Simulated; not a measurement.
# Ho2As: a trial structure relaxed

Aim: relax a trial structure of Ho2As and see where it ends.

Method: DFT PBE, scalar-relativistic, plane waves, PAW; 4f electrons in the core of a trivalent norm-conserving potential.

### Step 1. The starting structure

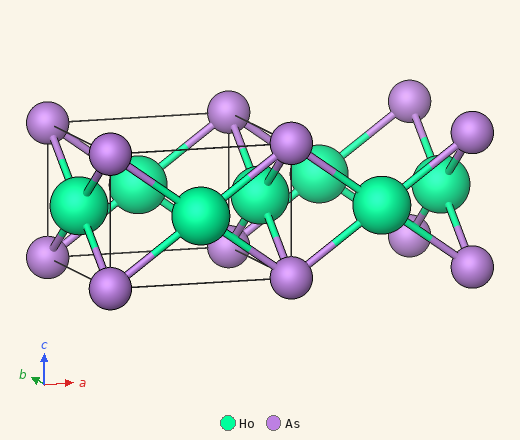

The starting structure, seen slightly off an axis (holmium green, arsenic purple). 2×1×1 cells are drawn. Atoms on the faces are drawn again on the opposite ones.

As a file:

```cif
data_structure
_symmetry_space_group_name_H-M 'P4/mmm'
_symmetry_Int_Tables_number 123
_cell_length_a 4.6781
_cell_length_b 4.6781
_cell_length_c 3.3351
_cell_angle_alpha 90.000
_cell_angle_beta 90.000
_cell_angle_gamma 90.000
_cell_volume 72.99
loop_
_atom_site_label
_atom_site_type_symbol
_atom_site_symmetry_multiplicity
_atom_site_Wyckoff_symbol
_atom_site_fract_x
_atom_site_fract_y
_atom_site_fract_z
_atom_site_occupancy
Ho1 Ho 2 e 0.50000 0.00000 0.50000 1
As1 As 1 a 0.00000 0.00000 0.00000 1
```

The cell is invented: random cell by space group and Wyckoff sites (P4/mmm, No. 123). Its size is a rough estimate.

### Step 2. Probe: one point on a coarse mesh

Input file input.yaml:

```yaml
crystal:
  lattice:
    - [4.67809629, 0.0, 0.0]
    - [0.0, 4.67809629, 0.0]
    - [0.0, 0.0, 3.3350758]
  atoms:
    - { symbol: Ho, position: [0.5, 0.0, 0.5] }
    - { symbol: Ho, position: [0.0, 0.5, 0.5] }
    - { symbol: As, position: [0.0, 0.0, 0.0] }
basis:
  ecutwfc: 690
kpoints:
  mp_grid: { grid: [4, 4, 6] }
hamiltonian:
  xc: pbe
  pseudopotentials:
    kind: paw
    paw: { Ho: "pseudopotentials/pbe/nc/lanthanide_3plus/Ho.nc.paw" }
scf:
  occupations: { method: gaussian, width: 0.1 }
  lower_state_search: "off"
output:
  forces: true
  stress: true
  eigenvalues: true
```

Run with:

```sh
> dft run input.yaml --threads 1 --pin off --max-ram 2560MiB --backend cpu --events-out ev --progress --plain --runs-dir out
```

Output, cut to the lines that bear on the results:

```text
[...]
SCF converged after 8 iterations
Free energy (F): -7260.659306 eV
[...]
E sigma→0 (E₀):  -7260.653754 eV
Entropy (-TS):   -0.011103 eV (-3.701 meV/atom)
Fermi energy:    12.138800 eV
[...]
--- Forces (eV/Å), atoms counted from 1 ---
  atom   1  Ho     0.00000000    -0.00000000    -0.00000000
  atom   2  Ho     0.00000000    -0.00000000     0.00000000
  atom   3  As     0.00000000     0.00000000     0.00000000
[...]
--- Stress (GPa, compression-positive) ---
        3.608145       0.000000       0.000000
        0.000000       3.608145       0.000000
        0.000000       0.000000      14.493465
  P = ⅓ Tr σ = 7.2366 GPa (72.366 kbar)
--- Band table (eV; the first three rows and the last of 24) ---
  k-point 0: bands = ["-37.0554", "-36.9791", "-23.1883", "-23.1873", "-23.1873", "-23.1802", "-23.1707", "-12.1999", "-12.1999", "-11.7505", "-11.6259", "-11.6209", "-11.6209", "-0.1166", "9.1198", "10.0298", "10.0298", "11.2095", "11.2858", "11.4895", "13.0144", "14.8070", "14.8070"]
[...]
```

Run time: 9.4 s. Hardware: 1 thread of Arm Neoverse V1, shared host; peak memory 0.36 GiB.

From the probe: pressure 7.2 GPa, largest force 0.00 eV/Å, gap on this mesh none (metal). A guess like this is first relaxed loosely on the coarse mesh.

### Step 3. Rough relaxation on the coarse mesh

Edit input.yaml of step 2 so:

```diff
@@ -25 +25,6 @@
   eigenvalues: true
+relax:
+  adjacent_minimum: "off"
+  f_tol: 0.04
+  max_steps: 70
+  cell: { stress_tol: 0.4 }
```

Run with:

```sh
> dft run input.yaml --threads 1 --pin off --max-ram 2560MiB --backend cpu --events-out ev --progress --plain --runs-dir out
```

Output:

```text
Warning: RAYON_NUM_THREADS=1 ignored (pool sized by the plan → 1); use --threads N
Ho: read from a norm-conserving record beside PAW files; such a site has no one-centre terms, and under a hybrid no exact exchange with its core (scaled_semilocal), whatever hamiltonian.pseudopotentials.frozen_core_exchange says
Engine: dft, aarch64-unknown-linux-gnu
Pseudopotentials: kind: paw
Pseudopotential: Ho, nc, valence charge 11, recommended cutoff 680.284656 eV (normal), <dir>
Pseudopotential: As, paw, valence charge 15, recommended cutoff 420 eV (normal), As.paw
Functional definition: PBE
  parameter kappa = 0.804
  parameter beta = 0.06672455060314922
  exchange = pbe_x(kappa = kappa, mu = beta*pi^2/3)
  correlation = pbe_c(beta = beta)
Crystal: 3 atoms, lattice volume = 72.987 Å³
Basis set: ecut = 690 eV, 3011 PW (Γ), exchange–correlation on 90×90×60 points (8 copies of the dense FFT grid, shifted against one another)
Bands: 23, of which v1, the nominal top of the filled ones, is band 19 counted from 1 (18 counted from 0)
Symmetry: 16 space group operations
Space group: P4/mmm (ITA 123), of the structure as read, at distance tolerance 4.2e-5 Å
k-points: 24 of 96
Non-local potential: Ho, projectors of the file, l = 0: 2, l = 1: 2, l = 2: 2, l = 3: 1
Non-local potential: As, projectors of the file, l = 0: 2, l = 1: 2, l = 2: 3, l = 3: 1
PAW form: soft (Blöchl's): semilocal exchange-correlation on the pseudo side does not see the compensation charge
PAW one-centre angular grid: As, 590 points (default); XC on 64 Gauss nodes
Initial density: superposition of atomic densities (chi_scale 0.1, normalization cell, long waves kept (reshape's long-wave potential 0.00 eV rms))
Initial wavefunctions: pseudopotential atomic-orbital guess
Functional: x = pbe(κ = 0.804, μ = 0.2195149727645171), c = pbe(β = 0.06672455060314922)
SCF iter   1: F=—  HF=-7261.270733 eV  |F-HF|=—  |Δ(HF+E_count)|=         —  Δρ=3.87e-2  dr2=1.85e0  ethr=3.10e-3  ⟨swp⟩=5.7  Hψ=2253  notcnv=0
preconditioner: auto → Resta (q_TF=auto, 2.436 Å⁻¹)  ε∞=7.8  [insulator: Δε(μ)=0.102 eV  Ē_g=5.513 eV  σ=0.100 eV  W_gap=0.51  n_scr=18 (ndim 8)  ℏωp=14.4 eV  f_vac=0.000  D(μ)=2.04/eV (n_scr^D=10)  ε∞_Penn≈7.8]
SCF iter   2: F=—  HF=-7260.781727 eV  |F-HF|=—  |Δ(HF+E_count)|=   4.89e-1  Δρ=1.84e-2  dr2=3.02e-1  ethr=3.10e-3  ⟨swp⟩=3.0  Hψ=1195  notcnv=0  defer=1
SCF iter   3: F=—  HF=-7260.672605 eV  |F-HF|=—  |Δ(HF+E_count)|=   1.09e-1  Δρ=7.42e-3  dr2=3.40e-2  ethr=8.16e-4  ⟨swp⟩=2.4  Hψ=1063  notcnv=0  defer=2
SCF iter   4: F=—  HF=-7260.660646 eV  |F-HF|=—  |Δ(HF+E_count)|=   1.20e-2  Δρ=2.97e-3  dr2=7.69e-3  ethr=9.20e-5  ⟨swp⟩=3.0  Hψ=1226  notcnv=0  defer=3
SCF iter   5: F=—  HF=-7260.659326 eV  |F-HF|=—  |Δ(HF+E_count)|=   1.32e-3  Δρ=5.94e-4  dr2=4.06e-4  ethr=2.08e-5  ⟨swp⟩=2.9  Hψ=1033  notcnv=0  defer=3
SCF iter   6: F=—  HF=-7260.659308 eV  |F-HF|=—  |Δ(HF+E_count)|=   1.82e-5  Δρ=1.62e-4  dr2=3.22e-5  ethr=1.10e-6  ⟨swp⟩=2.0  Hψ=745  notcnv=0  defer=3
SCF iter   7: F=—  HF=-7260.659306 eV  |F-HF|=—  |Δ(HF+E_count)|=   2.33e-6  Δρ=3.21e-5  dr2=1.20e-6  ethr=8.69e-8  ⟨swp⟩=2.1  Hψ=902  notcnv=0  defer=3
SCF iter   8: F=-7260.659306 eV  HF=-7260.659306 eV  |F-HF|=2.72e-9  |Δ(HF+E_count)|=   2.44e-7  Δρ=4.28e-6  dr2=1.66e-8  ethr=2.70e-10  ⟨swp⟩=6.5  Hψ=3291  notcnv=0
SCF 1 converged in 8 iterations: F = -7260.659306 eV  dr2 = 1.66e-8
relax step   1: F+E_penalty+E_count = -7260.65930561 eV  Δ(F+E_penalty+E_count) = +0.000e0 eV  max|allowed force component| = 1.171e-28 eV/Å  Δτ_max = 0.0000 Å  P = +7.237 GPa  Ω = 72.987 Å³  (8 SCF iters, dr2 threshold 1.00e-7 eV, accepted)
Crystal: 3 atoms, lattice volume = 77.847 Å³
Basis set: ecut = 690 eV, 3203 PW (Γ), exchange–correlation on 90×90×60 points (8 copies of the dense FFT grid, shifted against one another)
Initial density: handed on by an earlier stage of this run
Initial wavefunctions: those handed on with the density
iter 1 solved again at ethr=4.63e-5 eV; its pass at ethr=3.10e-3 eV (dr2=1.71e-2 eV) is discarded
SCF iter   1: F=—  HF=-7260.908901 eV  |F-HF|=—  |Δ(HF+E_count)|=         —  Δρ=3.87e-3  dr2=1.77e-2  ethr=4.63e-5  ⟨swp⟩=2.4  Hψ=3851  notcnv=0
preconditioner: auto → Kerker (q_TF=auto, 2.410 Å⁻¹)  [metal: Δε(μ)=0.021 eV  Ē_g=5.759 eV  σ=0.100 eV  W_gap=0.12  n_scr=18 (ndim 8)  ℏωp=14.0 eV  f_vac=0.000  D(μ)=2.81/eV (n_scr^D=18)]
SCF iter   2: F=—  HF=-7260.905108 eV  |F-HF|=—  |Δ(HF+E_count)|=   3.79e-3  Δρ=2.27e-3  dr2=6.23e-3  ethr=4.63e-5  ⟨swp⟩=1.9  Hψ=623  notcnv=0
SCF iter   3: F=—  HF=-7260.903226 eV  |F-HF|=—  |Δ(HF+E_count)|=   1.88e-3  Δρ=3.68e-4  dr2=1.13e-4  ethr=1.68e-5  ⟨swp⟩=2.5  Hψ=875  notcnv=0
SCF iter   4: F=—  HF=-7260.903200 eV  |F-HF|=—  |Δ(HF+E_count)|=   2.63e-5  Δρ=1.98e-4  dr2=5.57e-5  ethr=3.06e-7  ⟨swp⟩=2.8  Hψ=1000  notcnv=0
SCF iter   5: F=—  HF=-7260.903189 eV  |F-HF|=—  |Δ(HF+E_count)|=   1.14e-5  Δρ=6.99e-5  dr2=8.55e-6  ethr=1.50e-7  ⟨swp⟩=2.0  Hψ=768  notcnv=0
SCF iter   6: F=—  HF=-7260.903186 eV  |F-HF|=—  |Δ(HF+E_count)|=   2.35e-6  Δρ=2.02e-5  dr2=8.10e-7  ethr=2.31e-8  ⟨swp⟩=2.1  Hψ=796  notcnv=0
SCF iter   7: F=-7260.903186 eV  HF=-7260.903186 eV  |F-HF|=2.43e-8  |Δ(HF+E_count)|=   2.52e-7  Δρ=5.47e-6  dr2=3.92e-8  ethr=8.11e-10  ⟨swp⟩=7.3  Hψ=2799  notcnv=0
SCF 2 converged in 7 iterations: F = -7260.903186 eV  dr2 = 3.92e-8
relax step   2: F+E_penalty+E_count = -7260.90318605 eV  Δ(F+E_penalty+E_count) = -2.439e-1 eV  max|allowed force component| = 7.889e-31 eV/Å  Δτ_max = 0.0000 Å  P = +1.865 GPa  Ω = 77.847 Å³  energy of the carried Pulay correction = -2.279e-4 eV  (7 SCF iters, dr2 threshold 3.00e-7 eV, accepted)
Crystal: 3 atoms, lattice volume = 79.233 Å³
Basis set: ecut = 690 eV, 3263 PW (Γ), exchange–correlation on 90×90×60 points (8 copies of the dense FFT grid, shifted against one another)
iter 1 solved again at ethr=5.81e-5 eV; its pass at ethr=3.10e-3 eV (dr2=2.15e-2 eV) is discarded
SCF iter   1: F=—  HF=-7260.991535 eV  |F-HF|=—  |Δ(HF+E_count)|=         —  Δρ=4.14e-3  dr2=2.27e-2  ethr=5.81e-5  ⟨swp⟩=2.4  Hψ=3902  notcnv=0
preconditioner: auto → Kerker (q_TF=auto, 2.403 Å⁻¹)  [metal: Δε(μ)=0.076 eV  Ē_g=5.700 eV  σ=0.100 eV  W_gap=0.37  n_scr=18 (ndim 8)  ℏωp=13.8 eV  f_vac=0.000  D(μ)=2.85/eV (n_scr^D=18)]
SCF iter   2: F=—  HF=-7260.987547 eV  |F-HF|=—  |Δ(HF+E_count)|=   3.99e-3  Δρ=2.71e-3  dr2=1.09e-2  ethr=5.81e-5  ⟨swp⟩=1.2  Hψ=569  notcnv=0
SCF iter   3: F=—  HF=-7260.984086 eV  |F-HF|=—  |Δ(HF+E_count)|=   3.46e-3  Δρ=4.44e-4  dr2=1.44e-4  ethr=2.95e-5  ⟨swp⟩=2.0  Hψ=761  notcnv=0
SCF iter   4: F=—  HF=-7260.984156 eV  |F-HF|=—  |Δ(HF+E_count)|=   6.92e-5  Δρ=1.18e-4  dr2=2.20e-5  ethr=3.90e-7  ⟨swp⟩=2.2  Hψ=1013  notcnv=0
SCF iter   5: F=—  HF=-7260.984150 eV  |F-HF|=—  |Δ(HF+E_count)|=   5.60e-6  Δρ=4.88e-5  dr2=3.50e-6  ethr=5.96e-8  ⟨swp⟩=2.6  Hψ=955  notcnv=0
SCF iter   6: F=—  HF=-7260.984149 eV  |F-HF|=—  |Δ(HF+E_count)|=   1.21e-6  Δρ=2.40e-5  dr2=5.26e-7  ethr=9.47e-9  ⟨swp⟩=2.7  Hψ=968  notcnv=0
SCF iter   7: F=-7260.984149 eV  HF=-7260.984149 eV  |F-HF|=1.90e-8  |Δ(HF+E_count)|=   8.97e-8  Δρ=6.68e-6  dr2=4.69e-8  ethr=8.11e-10  ⟨swp⟩=7.3  Hψ=2723  notcnv=0
SCF 3 converged in 7 iterations: F = -7260.984149 eV  dr2 = 4.69e-8
relax step   3: F+E_penalty+E_count = -7260.98414884 eV  Δ(F+E_penalty+E_count) = -8.096e-2 eV  max|allowed force component| = 4.930e-30 eV/Å  Δτ_max = 0.0000 Å  P = +0.820 GPa  Ω = 79.233 Å³  energy of the carried Pulay correction = -2.841e-4 eV  (7 SCF iters, dr2 threshold 3.00e-7 eV, accepted)
Crystal: 3 atoms, lattice volume = 80.147 Å³
Basis set: ecut = 690 eV, 3311 PW (Γ), exchange–correlation on 90×90×60 points (8 copies of the dense FFT grid, shifted against one another)
iter 1 solved again at ethr=1.25e-6 eV; its pass at ethr=3.10e-3 eV (dr2=4.63e-4 eV) is discarded
SCF iter   1: F=—  HF=-7260.988156 eV  |F-HF|=—  |Δ(HF+E_count)|=         —  Δρ=6.55e-4  dr2=4.66e-4  ethr=1.25e-6  ⟨swp⟩=3.0  Hψ=3918  notcnv=0
preconditioner: auto → Kerker (q_TF=auto, 2.399 Å⁻¹)  [metal: Δε(μ)=0.068 eV  Ē_g=5.670 eV  σ=0.100 eV  W_gap=0.35  n_scr=18 (ndim 8)  ℏωp=13.8 eV  f_vac=0.000  D(μ)=3.05/eV (n_scr^D=26)]
SCF iter   2: F=—  HF=-7260.988079 eV  |F-HF|=—  |Δ(HF+E_count)|=   7.65e-5  Δρ=4.11e-4  dr2=1.98e-4  ethr=1.25e-6  ⟨swp⟩=1.0  Hψ=553  notcnv=0
SCF iter   3: F=—  HF=-7260.988034 eV  |F-HF|=—  |Δ(HF+E_count)|=   4.57e-5  Δρ=6.94e-5  dr2=7.07e-6  ethr=5.36e-7  ⟨swp⟩=2.6  Hψ=932  notcnv=0
SCF iter   4: F=—  HF=-7260.988032 eV  |F-HF|=—  |Δ(HF+E_count)|=   1.77e-6  Δρ=3.05e-5  dr2=1.93e-6  ethr=1.91e-8  ⟨swp⟩=2.3  Hψ=940  notcnv=0
SCF iter   5: F=-7260.988031 eV  HF=-7260.988031 eV  |F-HF|=1.54e-7  |Δ(HF+E_count)|=   5.36e-7  Δρ=1.73e-5  dr2=2.31e-7  ethr=8.11e-10  ⟨swp⟩=5.5  Hψ=3098  notcnv=0
SCF 4 converged in 5 iterations: F = -7260.988031 eV  dr2 = 2.31e-7
relax step   4: F+E_penalty+E_count = -7260.98803105 eV  Δ(F+E_penalty+E_count) = -3.882e-3 eV  max|allowed force component| = 2.219e-30 eV/Å  Δτ_max = 0.0000 Å  P = +0.088 GPa  Ω = 80.147 Å³  energy of the carried Pulay correction = -3.241e-4 eV  (5 SCF iters, dr2 threshold 3.00e-7 eV, accepted)
Basis set: ecut = 690 eV, 3311 PW (Γ), exchange–correlation on 80×80×64 points (8 copies of the dense FFT grid, shifted against one another)
Initial wavefunctions: pseudopotential atomic-orbital guess (no wavefunctions were taken with the density)
iter 1 solved again at ethr=1.03e-7 eV; its pass at ethr=3.10e-3 eV (dr2=3.83e-5 eV) is discarded
SCF iter   1: F=—  HF=-7260.991504 eV  |F-HF|=—  |Δ(HF+E_count)|=         —  Δρ=2.95e-4  dr2=5.33e-6  ethr=1.03e-7  ⟨swp⟩=5.5  Hψ=4390  notcnv=0
preconditioner: auto → Kerker (q_TF=auto, 2.399 Å⁻¹)  [metal: Δε(μ)=0.070 eV  Ē_g=5.667 eV  σ=0.100 eV  W_gap=0.35  n_scr=18 (ndim 8)  ℏωp=13.8 eV  f_vac=0.000  D(μ)=3.03/eV (n_scr^D=26)]
SCF iter   2: F=—  HF=-7260.991517 eV  |F-HF|=—  |Δ(HF+E_count)|=   1.34e-5  Δρ=1.54e-4  dr2=1.45e-6  ethr=1.44e-8  ⟨swp⟩=2.2  Hψ=788  notcnv=0
SCF iter   3: F=—  HF=-7260.991522 eV  |F-HF|=—  |Δ(HF+E_count)|=   4.87e-6  Δρ=3.44e-6  dr2=5.61e-9  ethr=3.93e-9  ⟨swp⟩=2.4  Hψ=977  notcnv=0
SCF iter   4: F=—  HF=-7260.991522 eV  |F-HF|=—  |Δ(HF+E_count)|=   5.77e-9  Δρ=2.00e-6  dr2=2.65e-9  ethr=5.19e-12  ⟨swp⟩=7.5  Hψ=2925  notcnv=0
SCF iter   5: F=-7260.991522 eV  HF=-7260.991522 eV  |F-HF|=3.09e-11  |Δ(HF+E_count)|=  4.11e-10  Δρ=4.06e-7  dr2=1.72e-10  ethr=5.19e-12  ⟨swp⟩=4.9  Hψ=2163  notcnv=0
SCF 5 converged in 5 iterations: F = -7260.991522 eV  dr2 = 1.72e-10
relax step   5: F+E_penalty+E_count = -7260.99152221 eV  Δ(F+E_penalty+E_count) = -3.491e-3 eV  max|allowed force component| = 3.205e-30 eV/Å  Δτ_max = 0.0000 Å  P = +0.175 GPa  Ω = 80.147 Å³  stress off target by 2.62e-1 GPa  SCF on the basis re-selected at this cell (its energy is not comparable with the rows above)  (5 SCF iters)
basis re-selected at this cell: Δ(F+E_penalty+E_count) = -3.491e-3 eV, ΔP = +0.088 GPa vs the last step (what re-selecting the basis moved, of the pressure what is left beyond the Pulay correction that the steps carried, after the strain that the cell walked since its last selection, with what the two solves' SCF thresholds leave and, on support functions, any second-order correction that the steps lacked; it is no measure of the basis error at this ecutwfc). The dense FFT grid was sized anew with the basis: this SCF ran on 40×40×32 points, the steps before it on 45×45×30, so part of this shift can come from that change (see relax.cell in the input reference). This SCF's stress stands 2.62e-1 GPa from its target on what of the cell is left free (relax.cell.stress_tol is 4.00e-1 GPa) and its largest allowed force component is 3.20e-30 eV/Å (relax.f_tol is 4.00e-2 eV/Å): within both
SCF converged after 5 iterations
Free energy (F): -7260.991522 eV
Harris-Foulkes:  -7260.991522 eV  (|F-HF|=3.09e-11)
Internal energy: -7260.976347 eV  (E = F + TS)
E sigma→0 (E₀):  -7260.983935 eV
Entropy (-TS):   -0.015175 eV (-5.058 meV/atom)
Fermi energy:    10.943203 eV
--- Per-component energies (eV) ---
  E_band       = -482.224846
  E_kinetic    = 696.993921
  E_local      = -3212.560369  (includes V_loc(G=0)·N_el)
  E_nonlocal   = -641.796149
  E_hartree    = 1466.828170
  E_xc         = -684.000323
  E_vxc        = -489.349889  (∫ρ·V_xc dr)
  E_paw        = -1835.925655  (= ΣΔE_a)
  E_vpaw       = 230.831174  (= ΣTr[D̂ρ^β])
  E_aug_tail   = -0.000003  (compensation charges beyond the density's cutoff)
  E_ewald      = -3050.515939
  E_smearing   = -0.015175  (= −TS)
  E_closure    = 0.000000  (closes the sum)
  Σ components = -7260.991522   (vs F -7260.991522, Δ=0.00e0)
--- Forces (eV/Å), atoms counted from 1 ---
  atom   1  Ho    -0.00000000    -0.00000000     0.00000000
  atom   2  Ho    -0.00000000     0.00000000     0.00000000
  atom   3  As     0.00000000    -0.00000000     0.00000000
  max |Σ_I F_I| component: 4.59e-30 eV/Å
--- Stress (GPa, compression-positive) ---
        0.131938      -0.000000       0.000000
       -0.000000       0.131938       0.000000
        0.000000       0.000000       0.262052
  P = ⅓ Tr σ = 0.1753 GPa (1.753 kbar)
--- Band table (eV; the first three rows and the last of 24) ---
  k-point 0: bands = ["-38.5452", "-38.4668", "-24.4299", "-24.4250", "-24.4250", "-24.4175", "-24.4139", "-13.6264", "-13.6264", "-13.3663", "-13.2287", "-13.0545", "-13.0545", "-0.8162", "8.1415", "9.0003", "9.0003", "9.8647", "10.2320", "10.5995", "10.7722", "12.6785", "12.6785"]
  k-point 1: bands = ["-38.5429", "-38.4646", "-24.4301", "-24.4255", "-24.4255", "-24.4175", "-24.4130", "-13.6168", "-13.6168", "-13.4331", "-13.2790", "-13.0495", "-13.0495", "-0.5370", "8.0813", "8.4234", "8.4234", "8.4461", "10.3513", "11.3955", "11.4718", "13.4954", "13.4954"]
  k-point 2: bands = ["-38.5383", "-38.4604", "-24.4306", "-24.4265", "-24.4265", "-24.4174", "-24.4111", "-13.5976", "-13.5976", "-13.5632", "-13.3779", "-13.0394", "-13.0394", "0.1432", "6.0288", "7.6231", "7.6231", "9.1237", "10.6149", "12.3518", "13.4510", "13.7375", "13.7375"]
  k-point 23: bands = ["-38.4967", "-38.4967", "-24.4300", "-24.4255", "-24.4255", "-24.4175", "-24.4100", "-13.7532", "-13.6123", "-13.5170", "-13.5170", "-13.0201", "-12.9421", "0.0326", "7.7104", "8.6972", "8.6972", "9.3179", "10.0770", "10.0770", "13.7634", "13.8691", "13.8691"]
--- Relaxed structure (4 steps of the walk, 4 accepted, 1 SCFs on fresh bases) ---
  F+E_penalty+E_count = -7260.99152221 eV   max|allowed force component| = 3.205e-30 eV/Å   (the final SCF, on the basis selected at the relaxed cell)
  cell:  # Å, volume = 80.1472 Å³
    - [4.654793632070771, -4.51391239257634e-34, 1.4013339965013115e-33]
    - [4.109681432047115e-34, 4.654793632070771, -1.2126928815876733e-34]
    - [1.6138165054319395e-33, -8.645445564813961e-35, 3.6990283774119495]
  atoms:
    - { symbol: Ho, position: [0.5, -4.0584794855005325e-34, 0.49999999999999994] }
    - { symbol: Ho, position: [1.3687652249738555e-33, 0.5, 0.49999999999999994] }
    - { symbol: As, position: [-2.6833351948976374e-33, -2.6746510887471804e-34, -9.2336184202895e-35] }
```

Wall time 34 s (1 thread of Arm Neoverse V1, shared host); peak memory 0.38 GiB.

Relaxation path:

| step | E - E(step 1) (eV/cell) | largest force component (eV/Å) | pressure (GPa) | volume (Å³) |
| --- | --- | --- | --- | --- |
| 1 | 0.0000 | 0.0000 | 7.24 | 72.99 |
| 2 | -0.2439 | 0.0000 | 1.86 | 77.85 |
| 3 | -0.3248 | 0.0000 | 0.82 | 79.23 |
| 4 | -0.3287 | 0.0000 | 0.09 | 80.15 |
| 5 | -0.3322 | 0.0000 | 0.18 | 80.15 |

Step 1 is the start. Step 5 repeats the geometry before it on a plane-wave basis chosen anew for that cell, so its energy need not be comparable with the rows above.

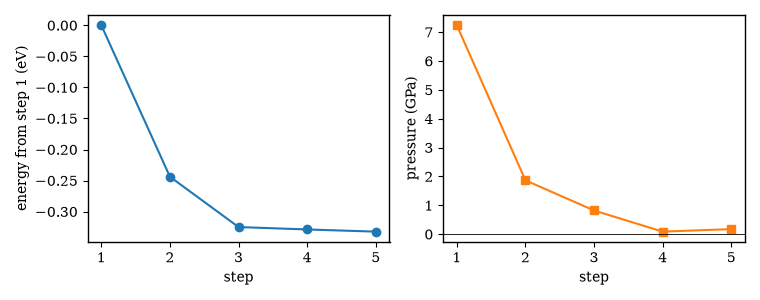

Energy and pressure along the relaxation.

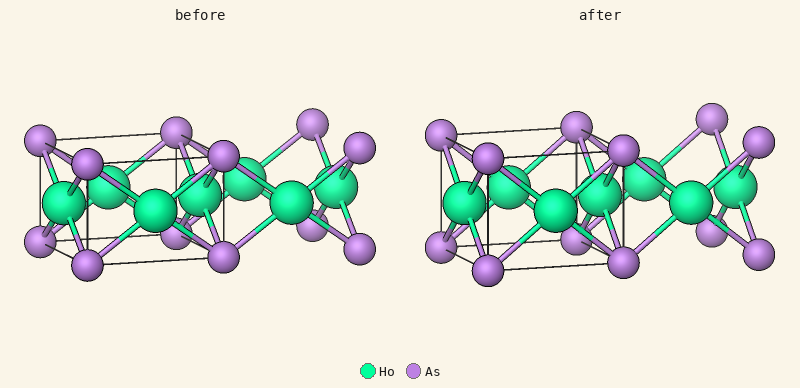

Before and after, at one scale.

|  | before | after | change |
| --- | --- | --- | --- |
| a (Å) | 4.678 | 4.655 | -0.5 % |
| b (Å) | 4.678 | 4.655 | -0.5 % |
| c (Å) | 3.335 | 3.699 | +10.9 % |
| volume (Å³/atom) | 24.33 | 26.72 | +9.8 % |
| shortest distance (Å) | 2.873 | 2.973 | +3.5 % |
| space group (0.01 Å) | P4/mmm | P4/mmm | same |

The run keeps the 16 symmetry operations of the start, so it could not have lowered the symmetry.

(Continued in part 2 of 2.)
